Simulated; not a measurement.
## Electronic structure of CFS$_{2}$ (SMILES FC1=[S+]S1) (charge +1) in real space

Input

```
crystal:
  periodic: [false, false, false]
  atoms:
    - symbol: C
      position_ang: [0.477953, 0.293971, -0.250906]
    - symbol: F
      position_ang: [1.168253, 1.062942, 0.450894]
    - symbol: S
      position_ang: [-1.020580, 0.326341, -0.964925]
    - symbol: S
      position_ang: [0.639875, -1.227343, -0.895773]
basis:
  gaussian:
    orbitals: def2-TZVPD
hamiltonian:
  xc: {name: PBE0}
total_charge: 1
output: {forces: true, orbitals: {seedname: orbitals}}
```

Launched as:

```sh
dft run input.yaml --threads 1 --pin off --max-ram 2610MiB --events-out events.jsonl --progress --plain --runs-dir runs
```

Geometry: PBE0-D3(BJ)/def2-SVP.

All numbers below come from isolated molecule in a Gaussian basis; Kohn-Sham density functional theory, functional PBE0.

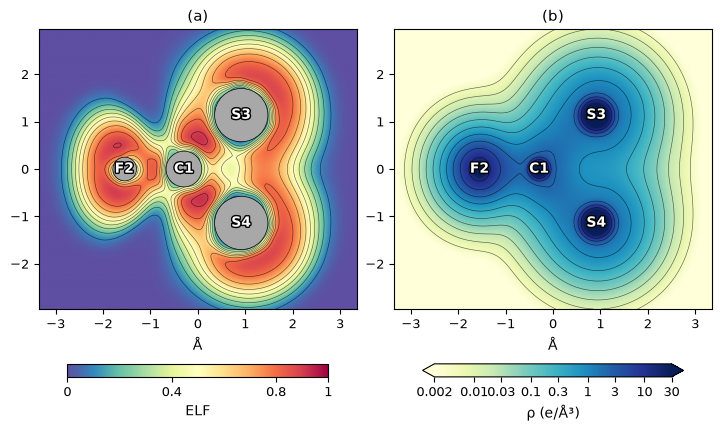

Figure 1. (a) ELF; (b) electron density on the molecular plane. Grey discs cover the atomic cores in the ELF map.

### Describe what can be read from this map.

The plane passes through C, F and S nuclei.
C–F (1.25 Å): ρ at the midpoint is about 3 e/Å³; the ELF peaks at about 0.85 between the atoms; a shared but strongly polarised pair.
C–S (1.66 Å): ρ at the midpoint is about 1.5 e/Å³; the ELF peaks at about 0.90 between the atoms (localised, covalent bonding).
S–S (2.28 Å): ρ is about 0.68 e/Å³ halfway; the ELF peaks at about 0.55 in the valence shell of S, 0.9 Å from its nucleus, and is about 0.55 at the midpoint.
The ELF also peaks beside S4, F2 and S3, away from the bonds: lone-pair regions.

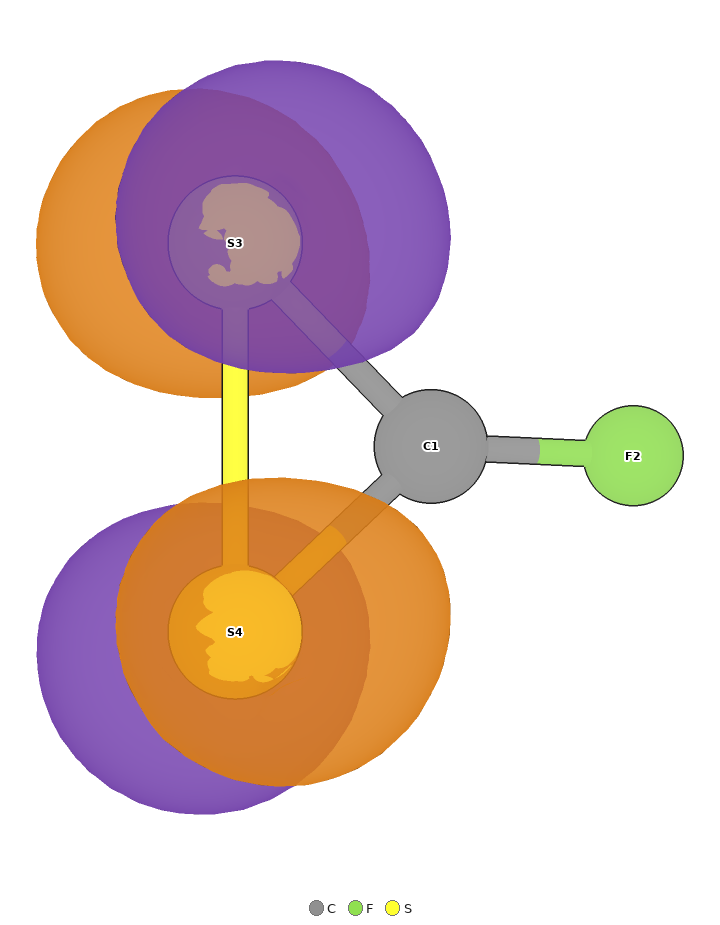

Figure 2. The HOMO at ±0.15 Å⁻³ᐟ² (orange and purple are the two phases), seen at a tilt.

### Where does this orbital lie, and at what energy?

By Hirshfeld shares it lies mainly on S4 (about 45 %) and S3 (about 45 %); it changes sign across the molecular plane (π type); π-antibonding (a node) across S3–S4. Its energy is −13.89 eV.

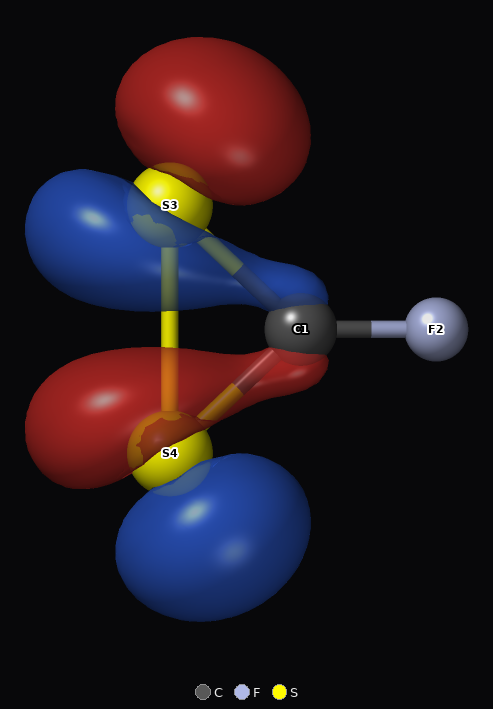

Figure 3. One frontier orbital at ±0.15 Å⁻³ᐟ² (blue and red are the two phases), seen across its widest extent.

### Which orbital is it: HOMO or LUMO?

The LUMO, at −10.21 eV. It lies mainly on S4 (about 45 %) and S3 (about 45 %); it is symmetric in the molecular plane (an in-plane orbital: σ, lone-pair or in-plane π type).

The run behind this (4 atoms in its input) took 3.6 s (wall time) on one thread of Intel Xeon 6975P-C (Granite Rapids). The host was shared, so the time is rough. The program was a development build.
